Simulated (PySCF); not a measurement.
```xyz
13
charge 0, multiplicity 1
C     1.6135   -0.2384    0.0356
O     0.2147   -0.1785   -0.0866
Si   -0.9399   -1.1582    0.5744
O    -2.4249   -0.6017    0.2754
C    -2.9405    0.2943   -0.6985
H     2.0751   -0.8007   -0.7687
H     2.0006    0.7929   -0.0213
H     2.0099   -0.7151    0.9121
H    -0.8479   -2.6203    0.1829
H    -0.8067   -1.0187    2.0101
H    -3.7616   -0.1598   -1.2356
H    -2.2266    0.6600   -1.5046
H    -3.2569    1.1572   -0.1639
```

Geometry: a frame of a GFN2-xTB molecular-dynamics simulation, not a minimum.

Work out the structure from the coordinates.

Formula C₂H₈O₂Si. SMILES: `CO[SiH2]OC`. It has no ring. Among its groups: Si–H bond, Si–O bond. Coordination: 2 C tetrahedral; 2 O bent; 1 Si tetrahedral.

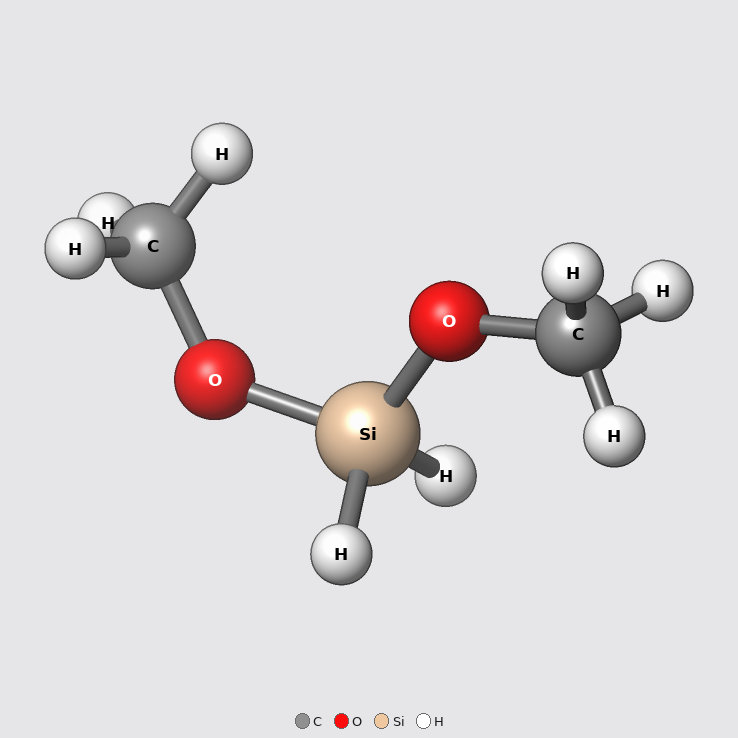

Timing: the TDDFT PBE0/def2-SVPD run behind this (13 atoms in its input) took 25 s of wall time on one thread of Intel Xeon at 2.7 GHz, with a peak memory of 0.73 GiB. The host was shared, so the time is rough.
